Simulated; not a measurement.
# Bi: one candidate of a structure search, part 3 of 4

Where does this trial cell of Bi go when cell and atoms are let free, and does the end survive a random kick?

DFT PBE, scalar-relativistic, plane waves, PAW. Earlier steps stand in the parts before.

## 4. Final relaxation

The end of the coarse run is made exact in the group found at a tolerance of 0.06 Å and reduced to its primitive cell, now 2 atoms.

The input, input.yaml:

```yaml
crystal:
  lattice:
    - [5.4740422441, 0.0, 0.0]
    - [-2.7370211221, 4.7406596448, 0.0]
    - [0.0, 0.0, 3.35631049]
  atoms:
    - { symbol: Bi, position: [0.3333333333, 0.6666666667, 0.5] }
    - { symbol: Bi, position: [0.6666666667, 0.3333333333, 0.5] }
basis:
  ecutwfc: 420
kpoints:
  mp_grid: { grid: [6, 6, 10] }
hamiltonian:
  xc: pbe
scf:
  occupations: { method: gaussian, width: 0.01 }
output:
  forces: true
  stress: true
  eigenvalues: true
relax:
  adjacent_minimum: "off"
  f_tol: 0.01
  max_steps: 80
  cell: { stress_tol: 0.05 }
```

On the command line:

```bash
dft run input.yaml --threads 1 --pin off --max-ram 2560MiB --backend cpu --events-out ev --progress --plain --runs-dir out
```

Output, shortened:

```text
Warning: RAYON_NUM_THREADS=1 ignored (pool sized by the plan → 1); use --threads N
[...]
Pseudopotentials: kind: paw
Pseudopotential: Bi, paw, valence charge 15, recommended cutoff 420 eV (normal), Bi.paw
Functional definition: PBE
[...]
Crystal: 2 atoms, lattice volume = 87.098 Å³
Basis set: ecut = 420 eV, 1673 PW (Γ), exchange–correlation on 80×80×48 points (8 copies of the dense FFT grid, shifted against one another)
[...]
  F+E_penalty+E_count = -24792.85206739 eV   max|allowed force component| = 6.291e-16 eV/Å   (the final SCF, on the basis selected at the relaxed cell)
  cell:  # Å, volume = 87.0772 Å³
    - [5.462858866951001, 2.880842800065793e-11, -3.5675511253721495e-34]
    - [-2.7314294335004496, 4.730974556054237, 4.1867899323904804e-34]
    - [-2.6734641635234932e-34, 1.4582531801037236e-34, 3.3692548082211617]
  atoms:
    - { symbol: Bi, position: [0.33333333333333326, 0.6666666666666666, 0.5] }
    - { symbol: Bi, position: [0.6666666666666666, 0.33333333333333326, 0.5] }
```

Run time: 32 s. Hardware: 1 thread of Intel Xeon at 2.50GHz (Skylake/Cascade Lake), shared host; peak memory 0.4 GiB.

Relaxation path:

```
step  energy from step 1 (eV/cell)  largest force component (eV/Å)  pressure (GPa)  volume (Å³)
   1                        0.0000                          0.0000           -0.01        87.10
   2                       -0.0006                          0.0000            0.03        87.02
   3                       -0.0008                          0.0000            0.00        87.08
   4                       -0.0008                          0.0000            0.00        87.08
```

Step 1 is the start. Step 4 repeats the geometry before it on a plane-wave basis chosen anew for that cell, so its energy need not be comparable with the rows above.

|  | before | after | change |
| --- | --- | --- | --- |
| a (Å) | 5.474 | 5.463 | -0.2 % |
| b (Å) | 5.474 | 5.463 | -0.2 % |
| c (Å) | 3.356 | 3.369 | +0.4 % |
| volume (Å³/atom) | 43.55 | 43.54 | 0.0 % |
| shortest distance (Å) | 3.160 | 3.154 | -0.2 % |
| space group (0.01 Å) | P6/mmm | P6/mmm | same |

The run keeps the 24 symmetry operations of the start, so it could not have lowered the symmetry.

## 5. A further run, with the input changed

Edit input.yaml of step 4 so:

```diff
@@ -16,6 +16,7 @@
   occupations: { method: gaussian, width: 0.01 }
+  max_iter: 50
 output:
   forces: true
+  eigenvalues: true
   stress: true
-  eigenvalues: true
 relax:
@@ -23,3 +24,3 @@
   f_tol: 0.01
-  max_steps: 80
+  max_steps: 2
   cell: { stress_tol: 0.05 }
```

On the command line:

```bash
dft run input.yaml --threads 1 --pin off --max-ram 2560MiB --backend cpu --events-out ev --progress --plain --runs-dir out
```

Output:

```text
Warning: RAYON_NUM_THREADS=1 ignored (pool sized by the plan → 1); use --threads N
The last accepted step is kept in <dir> (removed where the run ends without a failure and the disk answers)
Engine: dft, x86_64-unknown-linux-gnu
Pseudopotentials: kind: paw
Pseudopotential: Bi, paw, valence charge 15, recommended cutoff 420 eV (normal), Bi.paw
Functional definition: PBE
  parameter kappa = 0.804
  parameter beta = 0.06672455060314922
  exchange = pbe_x(kappa = kappa, mu = beta*pi^2/3)
  correlation = pbe_c(beta = beta)
Crystal: 2 atoms, lattice volume = 87.098 Å³
Basis set: ecut = 420 eV, 1673 PW (Γ), exchange–correlation on 80×80×48 points (8 copies of the dense FFT grid, shifted against one another)
Bands: 19, of which v1, the nominal top of the filled ones, is band 15 counted from 1 (14 counted from 0)
Symmetry: 24 space group operations
Space group: P6/mmm (ITA 191), of the structure as read, at distance tolerance 4.4e-5 Å
k-points: 42 of 360
Non-local potential: Bi, projectors of the file, l = 0: 2, l = 1: 2, l = 2: 2, l = 3: 2
PAW form: soft (Blöchl's): semilocal exchange-correlation on the pseudo side does not see the compensation charge
PAW one-centre angular grid: Bi, 590 points (default); XC on 64 Gauss nodes
Initial density: superposition of atomic densities (neutral atoms: chi_scale 0, normalization atom), corrected by the library's trained network
Initial wavefunctions: pseudopotential atomic-orbital guess
Functional: x = pbe(κ = 0.804, μ = 0.2195149727645171), c = pbe(β = 0.06672455060314922)
SCF iter   1: F=—  HF=-24792.852168 eV  |F-HF|=—  |Δ(HF+E_count)|=         —  Δρ=1.36e-3  dr2=5.27e-3  ethr=1.77e-3  ⟨swp⟩=6.6  Hψ=4176  notcnv=0
preconditioner: auto → LDOS  [insulator: Δε(μ)=0.068 eV  Ē_g=20.016 eV  σ=0.010 eV  W_gap=0.67  n_scr=8 (ndim 8)  ℏωp=21.8 eV  f_vac=0.138  D(μ)=3.43/eV (n_scr^D=32)  ε∞_Penn≈2.2  β→1.0]
SCF iter   2: F=—  HF=-24792.851179 eV  |F-HF|=—  |Δ(HF+E_count)|=   9.89e-4  Δρ=6.16e-4  dr2=3.58e-4  ethr=1.76e-5  ⟨swp⟩=2.8  Hψ=1964  notcnv=0  defer=16
SCF iter   3: F=—  HF=-24792.851343 eV  |F-HF|=—  |Δ(HF+E_count)|=   1.63e-4  Δρ=4.33e-4  dr2=1.37e-4  ethr=1.19e-6  ⟨swp⟩=2.0  Hψ=1564  notcnv=0  defer=16
SCF iter   4: F=—  HF=-24792.851323 eV  |F-HF|=—  |Δ(HF+E_count)|=   2.00e-5  Δρ=1.77e-4  dr2=1.93e-5  ethr=4.57e-7  ⟨swp⟩=2.0  Hψ=1411  notcnv=0  defer=16
SCF iter   5: F=—  HF=-24792.851307 eV  |F-HF|=—  |Δ(HF+E_count)|=   1.57e-5  Δρ=6.78e-5  dr2=1.82e-6  ethr=6.44e-8  ⟨swp⟩=2.0  Hψ=983  notcnv=0  defer=16
SCF iter   6: F=—  HF=-24792.851311 eV  |F-HF|=—  |Δ(HF+E_count)|=   4.37e-6  Δρ=1.69e-5  dr2=1.03e-7  ethr=6.08e-9  ⟨swp⟩=2.0  Hψ=1015  notcnv=0  defer=16
SCF iter   7: F=-24792.851312 eV  HF=-24792.851312 eV  |F-HF|=1.20e-8  |Δ(HF+E_count)|=   3.35e-7  Δρ=2.81e-6  dr2=2.62e-9  ethr=3.33e-10  ⟨swp⟩=7.1  Hψ=3586  notcnv=0
SCF 1 converged in 7 iterations: F = -24792.851312 eV  dr2 = 2.62e-9
relax step   1: F+E_penalty+E_count = -24792.85131173 eV  Δ(F+E_penalty+E_count) = +0.000e0 eV  max|allowed force component| = 7.401e-16 eV/Å  Δτ_max = 0.0000 Å  P = -0.013 GPa  Ω = 87.098 Å³  (7 SCF iters, dr2 threshold 1.00e-7 eV, accepted)
Crystal: 2 atoms, lattice volume = 87.022 Å³
Basis set: ecut = 420 eV, 1697 PW (Γ), exchange–correlation on 80×80×48 points (8 copies of the dense FFT grid, shifted against one another)
Initial density: handed on by an earlier stage of this run
Initial wavefunctions: those handed on with the density
iter 1 solved again at ethr=5.98e-7 eV; its pass at ethr=3.10e-3 eV (dr2=1.79e-4 eV) is discarded
SCF iter   1: F=—  HF=-24792.851945 eV  |F-HF|=—  |Δ(HF+E_count)|=         —  Δρ=3.10e-4  dr2=1.52e-4  ethr=5.98e-7  ⟨swp⟩=2.5  Hψ=5417  notcnv=0
preconditioner: auto → LDOS  [metal: Δε(μ)=0.009 eV  Ē_g=20.004 eV  σ=0.010 eV  W_gap=0.43  n_scr=8 (ndim 8)  ℏωp=21.8 eV  f_vac=0.147  D(μ)=5.62/eV (n_scr^D=56)  β→1.0]
SCF iter   2: F=—  HF=-24792.851892 eV  |F-HF|=—  |Δ(HF+E_count)|=   5.30e-5  Δρ=1.83e-4  dr2=1.67e-5  ethr=5.08e-7  ⟨swp⟩=2.0  Hψ=1126  notcnv=0
SCF iter   3: F=—  HF=-24792.851894 eV  |F-HF|=—  |Δ(HF+E_count)|=   1.41e-6  Δρ=6.55e-5  dr2=1.90e-6  ethr=5.55e-8  ⟨swp⟩=2.1  Hψ=1130  notcnv=0
SCF iter   4: F=—  HF=-24792.851918 eV  |F-HF|=—  |Δ(HF+E_count)|=   2.42e-5  Δρ=3.48e-5  dr2=5.91e-7  ethr=6.34e-9  ⟨swp⟩=2.2  Hψ=1387  notcnv=0
SCF iter   5: F=—  HF=-24792.851919 eV  |F-HF|=—  |Δ(HF+E_count)|=   5.75e-7  Δρ=1.39e-5  dr2=1.05e-7  ethr=1.97e-9  ⟨swp⟩=2.0  Hψ=1396  notcnv=0
SCF iter   6: F=—  HF=-24792.851919 eV  |F-HF|=—  |Δ(HF+E_count)|=   1.43e-7  Δρ=2.17e-6  dr2=5.03e-9  ethr=3.50e-10  ⟨swp⟩=2.3  Hψ=1211  notcnv=0
SCF iter   7: F=—  HF=-24792.851919 eV  |F-HF|=—  |Δ(HF+E_count)|=   1.61e-9  Δρ=2.78e-7  dr2=4.24e-11  ethr=1.68e-11  ⟨swp⟩=2.0  Hψ=963  notcnv=0
SCF iter   8: F=-24792.851919 eV  HF=-24792.851919 eV  |F-HF|=1.09e-11  |Δ(HF+E_count)|=  1.20e-10  Δρ=5.43e-8  dr2=2.47e-12  ethr=1.00e-12  ⟨swp⟩=6.4  Hψ=3857  notcnv=0
SCF 2 converged in 8 iterations: F = -24792.851919 eV  dr2 = 2.47e-12
relax step   2: F+E_penalty+E_count = -24792.85191868 eV  Δ(F+E_penalty+E_count) = -6.070e-4 eV  max|allowed force component| = 6.661e-16 eV/Å  Δτ_max = 0.0000 Å  P = +0.026 GPa  Ω = 87.022 Å³  energy of the carried Pulay correction = +1.176e-5 eV  (8 SCF iters, accepted)
Step failed. What follows is not a result of the run: it is the report of the last solve that finished, which converged after 8 SCF iterations.
Free energy (F): -24792.851919 eV
Harris-Foulkes:  -24792.851919 eV  (|F-HF|=1.09e-11)
Internal energy: -24792.851706 eV  (E = F + TS)
E sigma→0 (E₀):  -24792.851812 eV
Entropy (-TS):   -0.000212 eV (-0.106 meV/atom)
Fermi energy:    7.176805 eV
--- Per-component energies (eV) ---
  E_band       = -294.615239
  E_kinetic    = 603.776983
  E_local      = -3646.929707  (includes V_loc(G=0)·N_el)
  E_nonlocal   = 1118.717897
  E_hartree    = 1244.477351
  E_xc         = -301.674610
  E_vxc        = -287.245922  (∫ρ·V_xc dr)
  E_paw        = -21326.150442  (= ΣΔE_a)
  E_vpaw       = -571.888284  (= ΣTr[D̂ρ^β])
  E_aug_tail   = -0.000875  (compensation charges beyond the density's cutoff)
  E_ewald      = -2485.068304
  E_smearing   = -0.000212  (= −TS)
  E_closure    = 0.000000  (closes the sum)
  Σ components = -24792.851919   (vs F -24792.851919, Δ=0.00e0)
--- Forces (eV/Å), atoms counted from 1 ---
  atom   1  Bi    -0.00000000     0.00000000    -0.00000000
  atom   2  Bi     0.00000000    -0.00000000     0.00000000
  max |Σ_I F_I| component: 7.40e-17 eV/Å
--- Stress (GPa, compression-positive) ---
        0.109984      -0.000000       0.000000
        0.000000       0.109984      -0.000000
        0.000000      -0.000000      -0.211779
  P = ⅓ Tr σ = 0.0027 GPa (0.027 kbar)
--- Band table (eV; the first three rows and the last of 42) ---
  k-point 0: bands = ["-15.7388", "-15.6598", "-15.6598", "-15.5885", "-15.5647", "-15.5647", "-15.5346", "-15.5346", "-15.4858", "-15.4858", "-5.5039", "-2.1039", "4.2490", "4.2490", "7.7108", "7.7108", "9.8787", "10.6306", "13.2394"]
  k-point 1: bands = ["-15.7208", "-15.6591", "-15.6591", "-15.5715", "-15.5715", "-15.5684", "-15.5340", "-15.5340", "-15.4912", "-15.4912", "-5.3986", "-2.0008", "4.3596", "4.3596", "7.8308", "7.8308", "8.5419", "10.8842", "12.0649"]
  k-point 2: bands = ["-15.6736", "-15.6575", "-15.6575", "-15.5890", "-15.5890", "-15.5326", "-15.5326", "-15.5157", "-15.5052", "-15.5052", "-5.0963", "-1.7028", "4.6712", "4.6712", "6.4794", "8.1764", "8.1764", "9.9686", "11.2893"]
  k-point 41: bands = ["-15.7437", "-15.6460", "-15.6380", "-15.6380", "-15.5893", "-15.5893", "-15.5316", "-15.4316", "-15.4145", "-15.4145", "-2.6803", "-2.6803", "4.1044", "4.1044", "4.5663", "8.4948", "8.4948", "10.2825", "13.1674"]
End of that report.
this run last wrote the structure of step 2 to <dir>
Error: variable-cell relaxation did not converge after 2 steps: max|allowed force component| = 6.66e-16 eV/Å (threshold 1.0e-2), largest principal stress residual = 1.89e-1 GPa on the free part of the cell (threshold 5.0e-2). Raise `relax.max_steps` over both its present limit and 2, loosen the thresholds, or start from a cell closer to the target (`relax.cell.p_target` or `relax.cell.sigma_target`). Where this run's directory can be resumed (`checkpoint.write`), a resume goes on for up to `relax.max_steps` more
```

Run time: 18 s. Hardware: 1 thread of Intel Xeon at 2.50GHz (Skylake/Cascade Lake), shared host; peak memory 0.39 GiB.

## 6. Why it ended so

The relaxation stopped after 2 steps. The forces met their tolerance, but the stress was still 0.189 GPa off (tolerance 0.05). The cell it reached is not the equilibrium one.

Look at the input: relax.max_steps is 2. The cap on geometry steps is too low for this start.

What to do: set relax.max_steps to 80.

## 7. Second relaxation, mesh chosen anew

The input, input.yaml:

```yaml
crystal:
  lattice:
    - [5.462858867, 0.0, 0.0]
    - [-2.7314294335, 4.7309745561, 0.0]
    - [0.0, 0.0, 3.3692548082]
  atoms:
    - { symbol: Bi, position: [0.3333333333, 0.6666666667, 0.5] }
    - { symbol: Bi, position: [0.6666666667, 0.3333333333, 0.5] }
basis:
  ecutwfc: 420
kpoints:
  mp_grid: { grid: [12, 12, 16] }
hamiltonian:
  xc: pbe
scf:
  occupations: { method: gaussian, width: 0.1 }
output:
  forces: true
  stress: true
  eigenvalues: true
  write_density: true
  write_potential: true
  elf: true
  volumetric_format: npy
relax:
  adjacent_minimum: "off"
  f_tol: 0.01
  max_steps: 80
  cell: { stress_tol: 0.05 }
```

On the command line:

```bash
dft run input.yaml --threads 1 --pin off --max-ram 2560MiB --backend cpu --events-out ev --progress --plain --runs-dir out
```

Output, shortened:

```text
Warning: RAYON_NUM_THREADS=1 ignored (pool sized by the plan → 1); use --threads N
[...]
Pseudopotentials: kind: paw
Pseudopotential: Bi, paw, valence charge 15, recommended cutoff 420 eV (normal), Bi.paw
Functional definition: PBE
[...]
Crystal: 2 atoms, lattice volume = 87.077 Å³
Basis set: ecut = 420 eV, 1697 PW (Γ), exchange–correlation on 80×80×48 points (8 copies of the dense FFT grid, shifted against one another)
[...]
  F+E_penalty+E_count = -24792.87390453 eV   max|allowed force component| = 2.961e-16 eV/Å   (the final SCF, on the basis selected at the relaxed cell)
  cell:  # Å, volume = 87.1593 Å³
    - [5.467834113393573, 0.0, 7.912330051962567e-35]
    - [-2.7339170566967863, 4.735283245877997, -3.9561650259812836e-35]
    - [4.87998257335749e-35, -1.2199956433393726e-35, 3.3662960728414912]
  atoms:
    - { symbol: Bi, position: [0.33333333333333326, 0.6666666666666665, 0.49999999999999994] }
    - { symbol: Bi, position: [0.6666666666666666, 0.33333333333333326, 0.49999999999999994] }
```

Run time: 92 s. Hardware: 1 thread of Intel Xeon at 2.50GHz (Skylake/Cascade Lake), shared host; peak memory 0.55 GiB.

Relaxation path:

| step | E - E(step 1) (eV/cell) | largest force component (eV/Å) | pressure (GPa) | volume (Å³) |
| --- | --- | --- | --- | --- |
| 1 | 0.0000 | 0.0000 | 0.02 | 87.08 |
| 2 | 0.0000 | 0.0000 | -0.01 | 87.16 |
| 3 | 0.0000 | 0.0000 | -0.01 | 87.16 |

Step 1 is the start. Step 3 repeats the geometry before it on a plane-wave basis chosen anew for that cell, so its energy need not be comparable with the rows above.

|  | before | after | change |
| --- | --- | --- | --- |
| a (Å) | 5.463 | 5.468 | +0.1 % |
| b (Å) | 5.463 | 5.468 | +0.1 % |
| c (Å) | 3.369 | 3.366 | -0.1 % |
| volume (Å³/atom) | 43.54 | 43.58 | +0.1 % |
| shortest distance (Å) | 3.154 | 3.157 | +0.1 % |
| space group (0.01 Å) | P6/mmm | P6/mmm | same |

The run keeps the 24 symmetry operations of the start, so it could not have lowered the symmetry.

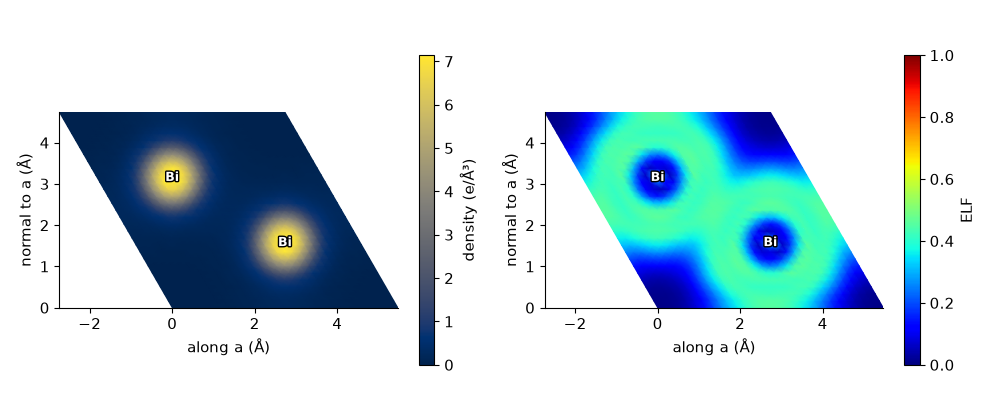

Density (left) and ELF (right) in a lattice plane of the grid's cell (edges 5.47 and 5.47 Å, at 0.500 of the third edge), which holds Bi. Only atoms in the plane are labelled. Both are smooth fields of the valence electrons: close to the nuclei they are not physical.

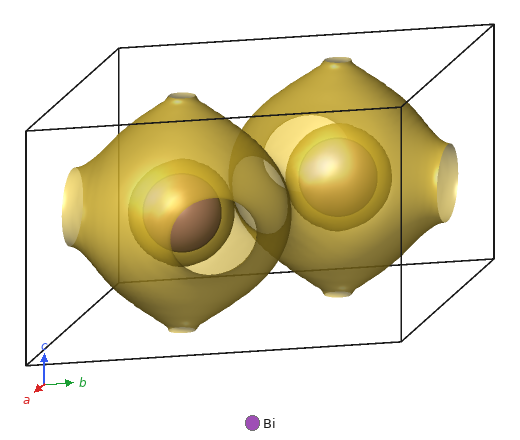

Surface of ELF = 0.40, drawn in one cell.

Outside the cores ELF peaks at 0.46 on the Bi–Bi line, 1.6 Å from Bi.

## 8. Kick test: the unmoved cell on a coarse mesh

The input, input.yaml:

```yaml
crystal:
  lattice:
    - [0.0, 0.0, 3.3662960728]
    - [10.9356682268, 0.0, 0.0]
    - [-5.4678341134, 9.4705664918, 0.0]
  atoms:
    - { symbol: Bi, position: [0.5, 0.1666666667, 0.3333333333] }
    - { symbol: Bi, position: [0.5, 0.1666666667, 0.8333333333] }
    - { symbol: Bi, position: [0.5, 0.6666666667, 0.3333333333] }
    - { symbol: Bi, position: [0.5, 0.6666666667, 0.8333333333] }
    - { symbol: Bi, position: [0.5, 0.3333333333, 0.1666666667] }
    - { symbol: Bi, position: [0.5, 0.3333333333, 0.6666666667] }
    - { symbol: Bi, position: [0.5, 0.8333333333, 0.1666666667] }
    - { symbol: Bi, position: [0.5, 0.8333333333, 0.6666666667] }
basis:
  ecutwfc: 420
kpoints:
  mp_grid: { grid: [6, 3, 3] }
hamiltonian:
  xc: pbe
scf:
  occupations: { method: gaussian, width: 0.2 }
  lower_state_search: "off"
output:
  forces: true
  stress: true
  eigenvalues: true
```

On the command line:

```bash
dft run input.yaml --threads 1 --pin off --max-ram 2560MiB --backend cpu --events-out ev --progress --plain --runs-dir out
```

Output, shortened:

```text
Warning: RAYON_NUM_THREADS=1 ignored (pool sized by the plan → 1); use --threads N
[...]
Pseudopotentials: kind: paw
Pseudopotential: Bi, paw, valence charge 15, recommended cutoff 420 eV (normal), Bi.paw
Functional definition: PBE
[...]
Crystal: 8 atoms, lattice volume = 348.637 Å³
Basis set: ecut = 420 eV, 6815 PW (Γ), exchange–correlation on 48×150×150 points (8 copies of the dense FFT grid, shifted against one another)
[...]
  atom   5  Bi     0.00000000    -0.00000000    -0.00000000
  atom   6  Bi     0.00000000    -0.00000000    -0.00000000
  atom   7  Bi     0.00000000    -0.00000000     0.00000000
  atom   8  Bi     0.00000000    -0.00000000     0.00000000
[...]
--- Stress (GPa, compression-positive) ---
        1.318998      -0.000000       0.000000
       -0.000000       1.318998      -0.000000
        0.000000      -0.000000      -2.204509
  P = ⅓ Tr σ = 0.1445 GPa (1.445 kbar)
--- Band table (eV; the first three rows and the last of 12) ---
[...]
```

Run time: 23 s. Hardware: 1 thread of Intel Xeon at 2.50GHz (Skylake/Cascade Lake), shared host; peak memory 0.65 GiB.

The cell holds 8 atoms, 4 times the relaxed one.

[end of part 3 of 4]
